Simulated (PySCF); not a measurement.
# NMR shielding calculation of C2H9ClO4Si4

- system: C2H9ClO4Si4
- method: GIAO PBE0/6-31G* NMR shielding, non-relativistic, gas phase (PySCF 2.14.0)

The geometry comes from this level: GFN2-xTB. Figures and captions count atoms from 1; the log counts them from 0 in places.

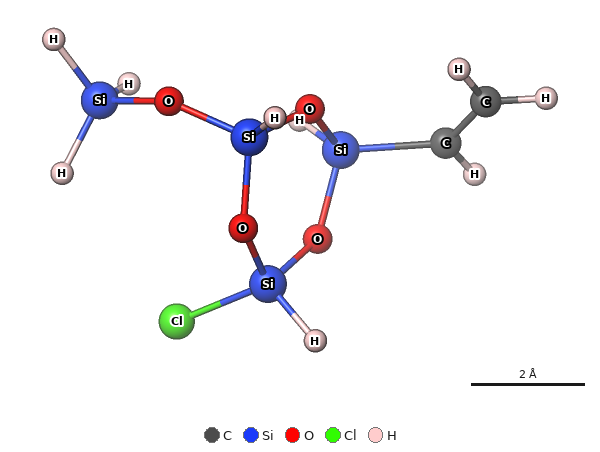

Fig. 1: The input geometry (ball-and-stick view, seen on its broad side). Bond lengths as drawn: Cl–Si 1.98 Å, C–C 1.32 Å, C–H 1.08 Å, C–Si 1.87 Å, H–Si 1.44 to 1.47 Å and O–Si 1.60 to 1.64 Å.

## Input
```
{"job": {"xc": "PBE0", "basis": "6-31G*", "kind": "nmr", "pop": false}, "charge": 0, "multiplicity": 1}
C     -3.327128    -1.112984    -1.035579
C     -2.662950    -0.003307    -1.322184
Si    -0.846356     0.273777    -0.954722
O     -0.697075     1.669524    -0.111676
Si    -0.056247     1.945240     1.346562
Cl     1.521743     3.113772     1.104654
O      0.420155     0.551850     2.013412
Si     0.558994    -0.922314     1.339967
O      2.099360    -1.194903     0.989182
Si     3.415013    -0.587028     0.233940
O     -0.318959    -0.949284    -0.021362
H     -4.371264    -1.244896    -1.276543
H     -2.841807    -1.938257    -0.540970
H     -3.184380     0.799266    -1.827627
H      0.065849     0.413656    -2.084339
H     -1.101398     2.468448     2.198487
H      0.041753    -1.892464     2.268221
H      4.339640    -1.713209     0.340683
H      3.074043    -0.266798    -1.154430
H      3.865866     0.600588     0.957685
```

The first line tells a small driver script what to run in PySCF; the rest is the geometry in Å.

Hardware: 1 CPU thread, shared host.

Launch command:
```bash
OMP_NUM_THREADS=1 python <driver script> task.json out
```

## Output
```
coarse grid: 20216 points
cycle   1  E = -1999.7195420015  dE =  1.967e+00  |g| = 1.322e+00  |ddm| = 4.484e+00
cycle   2  E = -1999.3628118958  dE =  3.567e-01  |g| = 1.893e+00  |ddm| = 2.378e+00
cycle   3  E = -2000.0450166347  dE = -6.822e-01  |g| = 1.194e-01  |ddm| = 1.520e+00
cycle   4  E = -2000.0477765646  dE = -2.760e-03  |g| = 5.777e-02  |ddm| = 1.731e-01
cycle   5  E = -2000.0484685045  dE = -6.919e-04  |g| = 1.778e-02  |ddm| = 5.447e-02
cycle   6  E = -2000.0485330244  dE = -6.452e-05  |g| = 2.340e-03  |ddm| = 1.651e-02
cycle   7  E = -2000.0485343141  dE = -1.290e-06  |g| = 6.083e-04  |ddm| = 2.934e-03
final grid: 175048 points
cycle   8  E = -1999.9223560072  dE = -8.932e-06  |g| = 1.036e-02  |ddm| = 1.929e-02
cycle   9  E = -1999.9223374249  dE =  1.858e-05  |g| = 1.430e-02  |ddm| = 1.913e-02
cycle  10  E = -1999.9223785086  dE = -4.108e-05  |g| = 8.570e-04  |ddm| = 1.094e-02
cycle  11  E = -1999.9223786834  dE = -1.749e-07  |g| = 1.178e-04  |ddm| = 8.039e-04
cycle  12  E = -1999.9223786855  dE = -2.076e-09  |g| = 7.155e-05  |ddm| = 1.476e-04
cycle  13  E = -1999.9223786865  dE = -9.436e-10  |g| = 1.594e-05  |ddm| = 6.237e-05
```

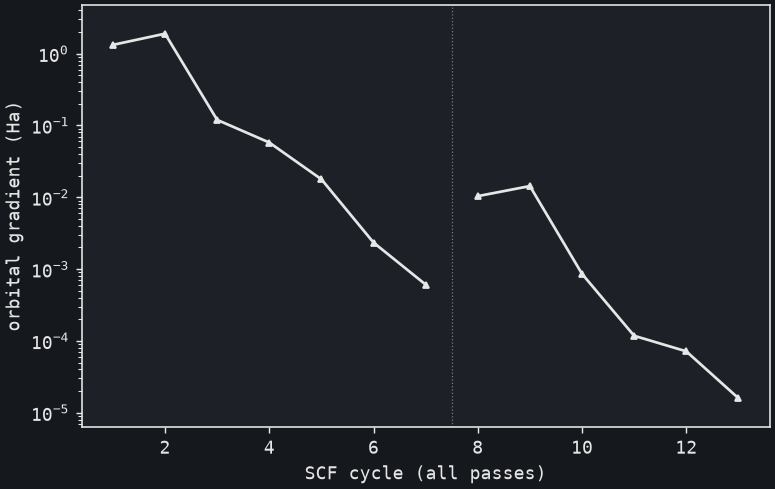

Fig. 2: Convergence of the self-consistent field: orbital gradient against the SCF cycle. The dotted line marks the change from a coarse to the final integration grid. The first 7 cycles use a coarse grid, the final grid takes over at cycle 8, and the field converges after 13 cycles in all.

```
converged SCF energy = -1999.9223786865

GIAO shielding tensors (ppm)
atom      isotropic    diamagn.    paramagn.     s11        s22        s33       span
  0 C       64.014     257.098    -193.085    -49.913     59.703    182.252    232.165
  1 C       70.479     257.801    -187.322    -29.865     62.880    178.421    208.286
  2 Si     436.581     887.198    -450.617    407.335    443.427    458.982     51.647
  3 O      229.577     400.006    -170.430    194.045    237.732    256.953     62.909
  4 Si     444.366     884.474    -440.109    430.420    442.893    459.784     29.364
  5 Cl     897.793    1149.966    -252.174    819.977    845.634   1027.768    207.791
  6 O      222.344     398.899    -176.555    195.015    213.271    258.745     63.730
  7 Si     469.480     886.447    -416.968    452.196    464.219    492.024     39.828
  8 O      281.324     396.141    -114.817    244.489    295.126    304.357     59.868
  9 Si     427.602     882.217    -454.614    398.275    402.130    482.402     84.127
 10 O      247.633     401.604    -153.971    213.932    242.917    286.050     72.118
 11 H       25.971      27.599      -1.628     23.414     25.537     28.963      5.550
 12 H       26.062      34.186      -8.124     22.612     24.641     30.935      8.323
 13 H       26.238      28.193      -1.955     24.451     25.810     28.454      4.002
 14 H       26.740      34.077      -7.337     23.645     24.378     32.197      8.552
 15 H       27.128      29.584      -2.456     23.076     24.175     34.134     11.058
 16 H       27.770      31.640      -3.870     23.784     24.442     35.083     11.299
 17 H       26.940      28.736      -1.796     22.842     24.910     33.069     10.227
 18 H       26.765      32.493      -5.728     23.255     26.054     30.985      7.730
 19 H       26.634      30.403      -3.770     22.435     26.850     30.616      8.181
```

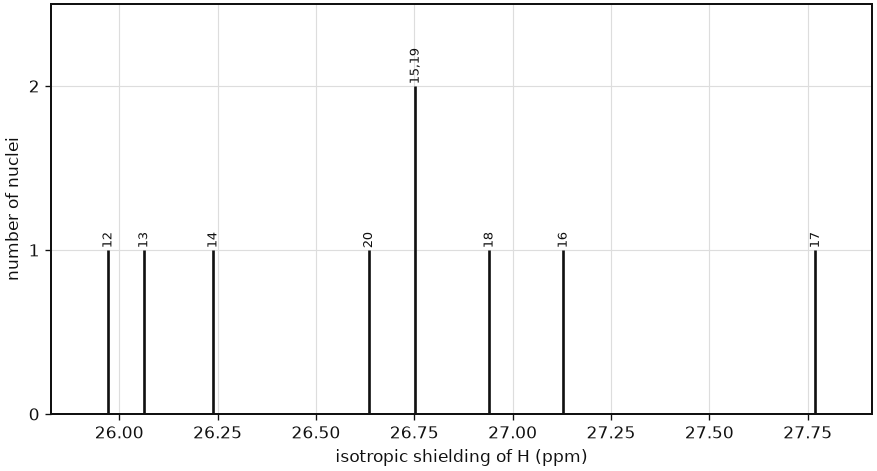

Fig. 3: Isotropic shieldings of the hydrogen nuclei in this fixed geometry, labelled by atom number; shielding grows to the right, so chemical shift grows to the left. The least shielded is H12 (26.0 ppm), the most shielded H17 (27.8 ppm).

## Summary

| quantity | value |
| --- | --- |
| outcome | converged |
| total energy | −1999.922379 hartree |
| HOMO | −8.14 eV |
| LUMO | −0.40 eV |
| dipole moment | 1.55 D |
| isotropic shielding, C | 64.0 to 70.5 ppm |
| isotropic shielding, Si | 427.6 to 469.5 ppm |
| isotropic shielding, O | 222.3 to 281.3 ppm |
| isotropic shielding, Cl | 897.8 ppm |
| isotropic shielding, H | 26.0 to 27.8 ppm |
| wall time | 37 s |
| peak memory | 0.97 GiB |

Hardware used: one thread of Arm Neoverse V2. The machine was shared with other jobs.
